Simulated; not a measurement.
# Honeycomb PN monolayer in a perpendicular field

Wanted: the out-of-plane response of the honeycomb PN monolayer. A positive field points along +c.

Main program and level: unnamed code; plane-wave DFT, PBE-D3(BJ), built-in PAW.

### 1. The starting structure

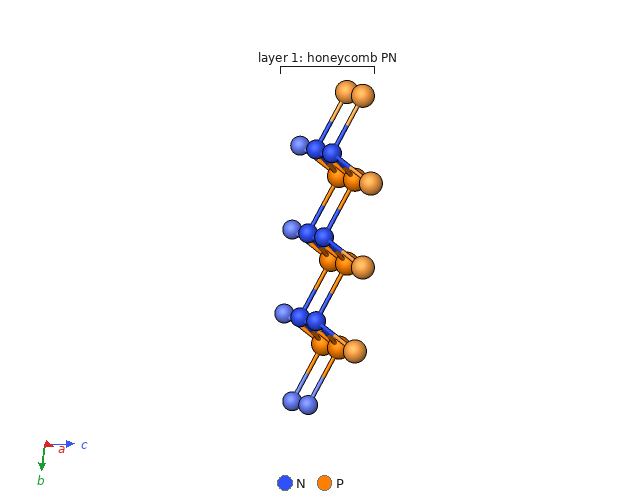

The cell as given, from the side, with the c axis across the page (nitrogen blue, phosphorus orange). 2×3×1 cells are drawn. Some periodic images of atoms are drawn too.

The cell holds 2 atoms: 1 N and 1 P. Its edges and angles: a = 2.730 Å, b = 2.730 Å, c = 32.760 Å, α = 90.0°, β = 90.0°, γ = 120.0°. Vacuum lies along c.

### 2. Relaxation

The starting cell is a guess, so the in-plane lattice and the atoms are relaxed first, with the slab cut off from its images along the normal.

Contents of input.yaml:

```yaml
crystal:
  lattice:
    - [2.73, 0.0, 0.0]
    - [-1.365, 2.3642493523, 0.0]
    - [0.0, 0.0, 32.7599999992]
  atoms:
    - { symbol: "N", position: [0.6666666667, 0.3333333333, 0.4868742369] }
    - { symbol: P, position: [0.3333333333, 0.6666666667, 0.5131257631] }
  periodic: [true, true, false]
kpoints:
  mp_grid: { grid: [12, 12, 1] }
hamiltonian:
  xc: pbe
  dispersion: d3bj
scf:
  occupations: { method: fermi_dirac, width: 0.05 }
  convergence: { dr2_threshold: 1.0e-09 }
relax:
  f_tol: 0.004
  max_steps: 90
  cell: {}
output:
  write_potential: true
  write_density: true
  volumetric_format: npy
```

Launch:

```
> dft run input.yaml --threads 2 --pin off --max-ram 3072MiB --backend cpu --events-out ev --progress --plain --runs-dir out
```

Numbers of over 12 decimals in the logs are rounded to 6 here.

Output:

```text
Warning: relax.cell: scf.convergence.dr2_threshold = 1e-9 eV is looser than the 1.69578326586e-10 eV advised for a relaxation that steers and ends on the stress (1e-10 eV for each atom of the cell: 2, times the square of relax.cell.stress_2d_tol = 0.05 N/m over 10.9 Å (the atoms' height at the walk's start and 5 Å past either face), 4.604e-2 GPa, over a crystal's default 0.05). What an SCF threshold leaves in a stress goes as its square root, and in the free energy as the threshold itself, and one threshold admits the most on a small cell: [figures from the program's tests cut] Set scf.convergence.dr2_threshold to 1.69578326586e-10 eV or tighter. [rest of the remark cut]
Engine: dft, aarch64-unknown-linux-gnu
Pseudopotentials: kind: paw
Pseudopotential: N, paw, valence charge 5, recommended cutoff 420 eV (normal), N.paw
Pseudopotential: P, paw, valence charge 5, recommended cutoff 420 eV (normal), P.paw
Functional definition: PBE
  parameter kappa = 0.804
  parameter beta = 0.066725
  exchange = pbe_x(kappa = kappa, mu = beta*pi^2/3)
  correlation = pbe_c(beta = beta)
Crystal: 2 atoms, lattice volume = 211.446 Å³
Basis set: ecut = 420 eV, 4159 PW (Γ), exchange–correlation on 40×40×450 points (8 copies of the dense FFT grid, shifted against one another)
Bands: 9, of which v1, the nominal top of the filled ones, is band 5 counted from 1 (4 counted from 0)
Symmetry: 6 space group operations
Space group: P3m1 (ITA 156), of the structure as read, at distance tolerance 6.0e-5 Å
k-points: 19 of 144 (time reversal used)
Non-local potential: N, projectors of the file, l = 0: 2, l = 1: 2, l = 2: 1
Non-local potential: P, projectors of the file, l = 0: 2, l = 1: 2, l = 2: 2
PAW form: soft (Blöchl's): semilocal exchange-correlation on the pseudo side does not see the compensation charge
PAW one-centre angular grid: N, 110 points (default); XC on 64 Gauss nodes
PAW one-centre angular grid: P, 110 points (default); XC on 64 Gauss nodes
Initial density: superposition of atomic densities (neutral atoms: chi_scale 0, normalization atom), corrected by the library's trained network
Initial wavefunctions: pseudopotential atomic-orbital guess
Functional: x = pbe(κ = 0.804, μ = 0.219515), c = pbe(β = 0.066725)
SCF iter   1: F=—  HF=-1139.386773 eV  |F-HF|=—  |Δ(HF+E_count)|=         —  Δρ=3.74e-3  dr2=5.96e-2  ethr=1.77e-3  ⟨swp⟩=12.3  Hψ=2300  notcnv=0
preconditioner: auto → none  [insulator: Δε(μ)=1.846 eV  Ē_g=13.824 eV  σ=0.050 eV  W_gap=1.00  n_scr=16 (ndim 8)  ℏωp=8.1 eV  f_vac=0.834  D(μ)=0.00/eV (n_scr^D=0)  ε∞_Penn≈1.3]
SCF iter   2: F=—  HF=-1139.398684 eV  |F-HF|=—  |Δ(HF+E_count)|=   1.19e-2  Δρ=4.59e-3  dr2=1.29e-1  ethr=5.96e-4  ⟨swp⟩=4.9  Hψ=645  notcnv=0
SCF iter   3: F=—  HF=-1139.376930 eV  |F-HF|=—  |Δ(HF+E_count)|=   2.18e-2  Δρ=1.50e-3  dr2=5.10e-3  ethr=5.96e-4  ⟨swp⟩=4.6  Hψ=509  notcnv=0  defer=1
SCF iter   4: F=—  HF=-1139.377130 eV  |F-HF|=—  |Δ(HF+E_count)|=   2.00e-4  Δρ=3.39e-4  dr2=2.63e-4  ethr=5.10e-5  ⟨swp⟩=3.9  Hψ=493  notcnv=0
SCF iter   5: F=—  HF=-1139.377215 eV  |F-HF|=—  |Δ(HF+E_count)|=   8.44e-5  Δρ=1.09e-4  dr2=3.96e-5  ethr=2.63e-6  ⟨swp⟩=3.2  Hψ=371  notcnv=0
SCF iter   6: F=—  HF=-1139.377218 eV  |F-HF|=—  |Δ(HF+E_count)|=   3.28e-6  Δρ=2.03e-5  dr2=2.45e-6  ethr=3.96e-7  ⟨swp⟩=2.8  Hψ=288  notcnv=0
SCF iter   7: F=—  HF=-1139.377218 eV  |F-HF|=—  |Δ(HF+E_count)|=   5.32e-7  Δρ=5.09e-6  dr2=3.15e-8  ethr=2.45e-8  ⟨swp⟩=3.4  Hψ=325  notcnv=0
SCF iter   8: F=—  HF=-1139.377208 eV  |F-HF|=—  |Δ(HF+E_count)|=   9.94e-6  Δρ=9.85e-7  dr2=1.46e-9  ethr=3.15e-10  ⟨swp⟩=3.5  Hψ=351  notcnv=0
SCF iter   9: F=-1139.377208 eV  HF=-1139.377208 eV  |F-HF|=2.01e-10  |Δ(HF+E_count)|=   3.21e-9  Δρ=1.56e-7  dr2=1.08e-10  ethr=1.00e-11  ⟨swp⟩=12.5  Hψ=1244  notcnv=0
SCF 1 converged in 9 iterations: F = -1139.377208 eV  dr2 = 1.08e-10
  greatest PAW one-centre occupation: 0.811 electrons in one spin orbital (limit 2), on the N atom at site 0 (counted from 0), in its partial waves of l = 0
relax step   1: F+E_penalty+E_count = -1139.37720842 eV  Δ(F+E_penalty+E_count) = +0.000e0 eV  max|allowed force component| = 1.253e-1 eV/Å  Δτ_max = 0.0000 Å  P = -0.813 N/m  Ω = 211.446 Å³  fix = [c, alpha, beta]  reactions: c -0.000 N/m  (9 SCF iters, accepted)
Crystal: 2 atoms, lattice volume = 209.797 Å³
Basis set: ecut = 420 eV, 4123 PW (Γ), exchange–correlation on 40×40×450 points (8 copies of the dense FFT grid, shifted against one another)
Initial density: handed on by an earlier stage of this run
Initial wavefunctions: those handed on with the density
iter 1 solved again at ethr=1.39e-5 eV; its pass at ethr=3.10e-3 eV (dr2=1.39e-3 eV) is discarded
SCF iter   1: F=—  HF=-1139.380087 eV  |F-HF|=—  |Δ(HF+E_count)|=         —  Δρ=4.91e-4  dr2=1.45e-3  ethr=1.39e-5  ⟨swp⟩=3.2  Hψ=1962  notcnv=0
preconditioner: auto → none  [insulator: Δε(μ)=1.846 eV  Ē_g=14.046 eV  σ=0.050 eV  W_gap=1.00  n_scr=16 (ndim 8)  ℏωp=8.1 eV  f_vac=0.837  D(μ)=0.00/eV (n_scr^D=0)  ε∞_Penn≈1.3]
SCF iter   2: F=—  HF=-1139.380335 eV  |F-HF|=—  |Δ(HF+E_count)|=   2.47e-4  Δρ=7.23e-4  dr2=3.45e-3  ethr=1.39e-5  ⟨swp⟩=3.0  Hψ=377  notcnv=0  recentre
SCF iter   3: F=—  HF=-1139.379790 eV  |F-HF|=—  |Δ(HF+E_count)|=   5.45e-4  Δρ=2.45e-4  dr2=1.76e-4  ethr=1.39e-5  ⟨swp⟩=3.6  Hψ=352  notcnv=0
SCF iter   4: F=—  HF=-1139.379752 eV  |F-HF|=—  |Δ(HF+E_count)|=   3.81e-5  Δρ=6.57e-5  dr2=3.53e-6  ethr=1.76e-6  ⟨swp⟩=3.1  Hψ=288  notcnv=0
SCF iter   5: F=—  HF=-1139.379750 eV  |F-HF|=—  |Δ(HF+E_count)|=   1.40e-6  Δρ=1.08e-5  dr2=1.09e-7  ethr=3.53e-8  ⟨swp⟩=3.6  Hψ=357  notcnv=0
SCF iter   6: F=—  HF=-1139.379742 eV  |F-HF|=—  |Δ(HF+E_count)|=   8.15e-6  Δρ=4.82e-6  dr2=1.61e-8  ethr=1.09e-9  ⟨swp⟩=3.0  Hψ=316  notcnv=0
SCF iter   7: F=-1139.379742 eV  HF=-1139.379742 eV  |F-HF|=1.41e-10  |Δ(HF+E_count)|=   9.13e-9  Δρ=4.99e-7  dr2=3.95e-10  ethr=1.00e-11  ⟨swp⟩=10.9  Hψ=1480  notcnv=0
SCF 2 converged in 7 iterations: F = -1139.379742 eV  dr2 = 3.95e-10
  greatest PAW one-centre occupation: 0.812 electrons in one spin orbital (limit 2), on the N atom at site 0 (counted from 0), in its partial waves of l = 0
relax step   2: F+E_penalty+E_count = -1139.37974227 eV  Δ(F+E_penalty+E_count) = -2.534e-3 eV  max|allowed force component| = 5.086e-2 eV/Å  Δτ_max = 0.0053 Å  P = -0.267 N/m  Ω = 209.797 Å³  energy of the carried Pulay correction = +4.347e-4 eV  fix = [c, alpha, beta]  reactions: c -0.000 N/m  (7 SCF iters, accepted)
Crystal: 2 atoms, lattice volume = 209.496 Å³
iter 1 solved again at ethr=3.24e-7 eV; its pass at ethr=3.10e-3 eV (dr2=3.24e-5 eV) is discarded
SCF iter   1: F=—  HF=-1139.379957 eV  |F-HF|=—  |Δ(HF+E_count)|=         —  Δρ=1.10e-4  dr2=3.09e-5  ethr=3.24e-7  ⟨swp⟩=3.6  Hψ=1862  notcnv=0
preconditioner: auto → none  [insulator: Δε(μ)=1.859 eV  Ē_g=14.045 eV  σ=0.050 eV  W_gap=1.00  n_scr=16 (ndim 8)  ℏωp=8.1 eV  f_vac=0.837  D(μ)=0.00/eV (n_scr^D=0)  ε∞_Penn≈1.3]
SCF iter   2: F=—  HF=-1139.379960 eV  |F-HF|=—  |Δ(HF+E_count)|=   3.12e-6  Δρ=1.03e-4  dr2=5.98e-5  ethr=3.09e-7  ⟨swp⟩=2.1  Hψ=266  notcnv=0
SCF iter   3: F=—  HF=-1139.379951 eV  |F-HF|=—  |Δ(HF+E_count)|=   8.98e-6  Δρ=2.66e-5  dr2=4.50e-6  ethr=3.09e-7  ⟨swp⟩=3.2  Hψ=283  notcnv=0
SCF iter   4: F=—  HF=-1139.379951 eV  |F-HF|=—  |Δ(HF+E_count)|=   3.88e-7  Δρ=8.48e-6  dr2=1.12e-7  ethr=4.50e-8  ⟨swp⟩=2.8  Hψ=290  notcnv=0
SCF iter   5: F=—  HF=-1139.379942 eV  |F-HF|=—  |Δ(HF+E_count)|=   9.09e-6  Δρ=1.29e-6  dr2=3.31e-9  ethr=1.12e-9  ⟨swp⟩=2.9  Hψ=342  notcnv=0
SCF iter   6: F=-1139.379942 eV  HF=-1139.379942 eV  |F-HF|=5.55e-11  |Δ(HF+E_count)|=  7.30e-10  Δρ=2.83e-7  dr2=1.40e-10  ethr=1.00e-11  ⟨swp⟩=12.3  Hψ=1261  notcnv=0
SCF 3 converged in 6 iterations: F = -1139.379942 eV  dr2 = 1.40e-10
relax step   3: F+E_penalty+E_count = -1139.37994165 eV  Δ(F+E_penalty+E_count) = -1.994e-4 eV  max|allowed force component| = 4.111e-2 eV/Å  Δτ_max = 0.0000 Å  P = -0.136 N/m  Ω = 209.496 Å³  energy of the carried Pulay correction = +5.145e-4 eV  fix = [c, alpha, beta]  reactions: c -0.000 N/m  (6 SCF iters, accepted)
[...]
relax step   4: F+E_penalty+E_count = -1139.38007483 eV  Δ(F+E_penalty+E_count) = -1.332e-4 eV  max|allowed force component| = 3.043e-4 eV/Å  Δτ_max = 0.0008 Å  P = -0.005 N/m  Ω = 209.247 Å³  energy of the carried Pulay correction = +5.805e-4 eV  fix = [c, alpha, beta]  reactions: c -0.000 N/m  (7 SCF iters, accepted)
Initial wavefunctions: pseudopotential atomic-orbital guess (no wavefunctions were taken with the density)
iter 1 solved again at ethr=4.72e-7 eV; its pass at ethr=3.10e-3 eV (dr2=4.72e-5 eV) is discarded
SCF iter   1: F=—  HF=-1139.379530 eV  |F-HF|=—  |Δ(HF+E_count)|=         —  Δρ=1.73e-5  dr2=9.44e-8  ethr=4.72e-7  ⟨swp⟩=5.8  Hψ=3182  notcnv=0
preconditioner: auto → none  [insulator: Δε(μ)=1.857 eV  Ē_g=14.065 eV  σ=0.050 eV  W_gap=1.00  n_scr=16 (ndim 8)  ℏωp=8.1 eV  f_vac=0.837  D(μ)=0.00/eV (n_scr^D=0)  ε∞_Penn≈1.3]
SCF iter   2: F=—  HF=-1139.379522 eV  |F-HF|=—  |Δ(HF+E_count)|=   7.81e-6  Δρ=8.87e-6  dr2=7.54e-8  ethr=9.44e-10  ⟨swp⟩=3.9  Hψ=412  notcnv=0
SCF iter   3: F=—  HF=-1139.379522 eV  |F-HF|=—  |Δ(HF+E_count)|=   5.15e-8  Δρ=6.02e-6  dr2=1.08e-7  ethr=7.54e-10  ⟨swp⟩=3.2  Hψ=292  notcnv=0
SCF iter   4: F=—  HF=-1139.379522 eV  |F-HF|=—  |Δ(HF+E_count)|=  2.11e-11  Δρ=1.77e-6  dr2=3.55e-9  ethr=7.54e-10  ⟨swp⟩=2.8  Hψ=269  notcnv=0
SCF iter   5: F=-1139.379522 eV  HF=-1139.379522 eV  |F-HF|=6.23e-11  |Δ(HF+E_count)|=   2.49e-9  Δρ=3.47e-7  dr2=9.52e-11  ethr=1.00e-11  ⟨swp⟩=13.3  Hψ=1761  notcnv=0
SCF 5 converged in 5 iterations: F = -1139.379522 eV  dr2 = 9.52e-11
relax step   5: F+E_penalty+E_count = -1139.37952245 eV  Δ(F+E_penalty+E_count) = +5.524e-4 eV  max|allowed force component| = 5.123e-4 eV/Å  Δτ_max = 0.0000 Å  P = -0.023 N/m  Ω = 209.247 Å³  fix = [c, alpha, beta]  reactions: c -0.000 N/m  stress off target by 2.25e-2 N/m on what of the cell is left free  SCF on the basis re-selected at this cell (its energy is not comparable with the rows above)  (5 SCF iters)
basis re-selected at this cell: Δ(F+E_penalty+E_count) = +5.524e-4 eV, ΔP = -0.017 N/m vs the last step (what re-selecting the basis moved, of the pressure what is left beyond the Pulay correction that the steps carried, after the strain that the cell walked since its last selection, with what the two solves' SCF thresholds leave and, on support functions, any second-order correction that the steps lacked; it is no m [...]
WARN: The output density's exchange-correlation potential varies sharply where the density is thin. Do not read a vacuum level from v_tot or v_xc, or from such a field of the output density. On a cell that repeats whose density bears no net charge and no dipole along the vacuum's axis use v_es (v_loc + v_h of the components); under efield.dipole_correction with no amplitude use v_es + v_field, which holds any externa [...]
SCF converged after 5 iterations
Free energy (F): -1139.379522 eV
Harris-Foulkes:  -1139.379522 eV  (|F-HF|=6.23e-11)
Internal energy: -1139.379522 eV  (E = F + TS)
E sigma→0 (E₀):  -1139.379522 eV
Fermi energy:    -6.080824 eV
--- Per-component energies (eV) ---
  E_band       = -143.531802
  E_kinetic    = 203.042783
  E_local      = -10746.784015  (includes V_loc(G=0)·N_el)
  E_nonlocal   = 78.981810
  E_hartree    = 5242.545861
  E_xc         = -121.997477
  E_vxc        = -137.687628  (∫ρ·V_xc dr)
  E_paw        = -696.139275  (= ΣΔE_a)
  E_vpaw       = -26.176548  (= ΣTr[D̂ρ^β])
  E_aug_tail   = 0.000093  (compensation charges beyond the density's cutoff)
  E_ewald      = 4901.276410
  E_disp       = -0.305714  (pairwise vdW)
  E_smearing   = -0.000000  (= −TS)
  E_closure    = 0.000000  (closes the sum)
  Σ components = -1139.379522   (vs F -1139.379522, Δ=0.00e0)
--- Forces (eV/Å), atoms counted from 1 ---
  atom   1  N      0.00000000     0.00000000     0.00051071
  atom   2  P     -0.00000000    -0.00000000    -0.00051384
  max |Σ_I F_I| component: 3.13e-6 eV/Å
--- 2D stress c σ (N/m, compression-positive) ---
       -0.022515      -0.000000      -0.000000
       -0.000000      -0.022515      -0.000000
       -0.000000      -0.000000      -0.000000
  P = ½ c Tr σ = -0.0225 N/m
--- Band table (eV; the first three rows and the last of 19) ---
  k-point 0: bands = ["-26.7031", "-14.9582", "-9.3809", "-9.3809", "-7.8339", "-2.2347 (-2.2347°)", "-0.6921", "-0.1596", "-0.1596"]
  k-point 1: bands = ["-26.5599", "-14.8309", "-10.1749", "-9.5695", "-7.6745", "-1.8162 (-1.8162°)", "-0.7183 (-0.7184°)", "-0.3482", "0.0815"]
  k-point 2: bands = ["-26.1364", "-14.5056", "-11.8166", "-10.0330", "-7.4017", "-2.1253", "-0.6941 (-0.6941°)", "0.3489", "0.5899"]
  k-point 18: bands = ["-22.5864", "-17.6016", "-15.3683", "-9.8808", "-7.8801", "-4.6750", "-0.9568", "2.9066", "5.0804"]
  ° read free of the cell's end (the report's vacuum.weakly_bound_levels)
--- Relaxed structure (4 steps of the walk, 4 accepted, 1 SCFs on fresh bases) ---
  F+E_penalty+E_count = -1139.37952245 eV   max|allowed force component| = 5.123e-4 eV/Å   (the final SCF, on the basis selected at the relaxed cell)
  cell:  # Å, volume = 209.2470 Å³
    - [2.715766, 0.0, 0]
    - [-1.357883, 2.351922, 0]
    - [0, 0, 32.7599999992]
  atoms:
    - { symbol: N, position: [0.666667, 0.333333, 0.486739] }
    - { symbol: P, position: [0.333333, 0.666667, 0.513261] }
```

The job ended after 11 s (2 threads of Arm Neoverse V2, shared host; peak memory 0.43 GiB; 22 s of CPU time).

Relaxation path:

```csv
step,energy less that of the first step (eV),largest force component (eV/Å),volume (Å³)
1,0.0000,0.1253,211.45
2,-0.0025,0.0509,209.80
3,-0.0027,0.0411,209.50
4,-0.0029,0.0003,209.25
5*,-0.0023,0.0005,209.25
```

Relaxation steps marked * repeat the geometry before them on a plane-wave basis chosen anew for their cell, so energy and pressure can jump there.

Forces are held to the 6 operations that the run works with; a distortion that breaks them can't arise in this run.

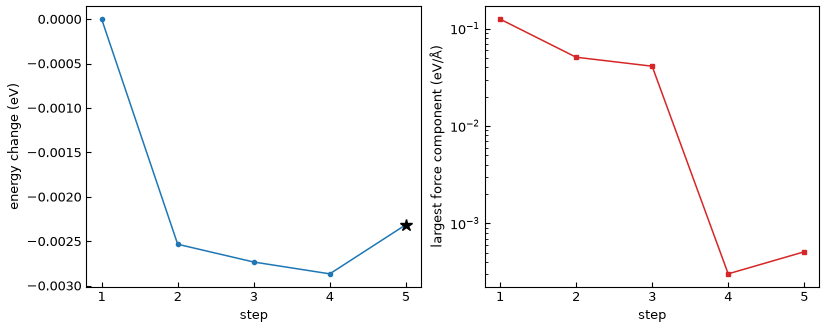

Energy and largest force along the relaxation. Stars mark steps on a basis chosen anew.

```csv
cell as run,before,after,change
a (Å),2.730,2.716,-0.5 %
b (Å),2.730,2.716,-0.5 %
```

Final coordinates:

```xyz
2
Lattice="2.7158 0.0000 0.0000 -1.3579 2.3519 0.0000 0.0000 0.0000 32.7600" Properties=species:S:1:pos:R:3
N     1.3579    0.7840   15.9456
P     0.0000    1.5679   16.8144
```

Numbers from this step:

* gap on the k-mesh: 1.857 eV

The lattice constant a goes from 2.730 to 2.716 Å.

(Continued in part 2 of 2.)

[Logs are printed without paths, hosts, clocks, repeated set-up lines and the standing remarks that a program may print on its own settings, such as how far it seeks lower states.]

[Hosts, paths, dates, database ids (printed as entryN), source tags and the programs' standing remarks are cut or masked in the printed files.]

[Maps of the electrostatic potential energy from the program leave out the sawtooth potential of an applied field or a dipole correction, so their vacuum need not be flat; planar profiles and work functions include it.]
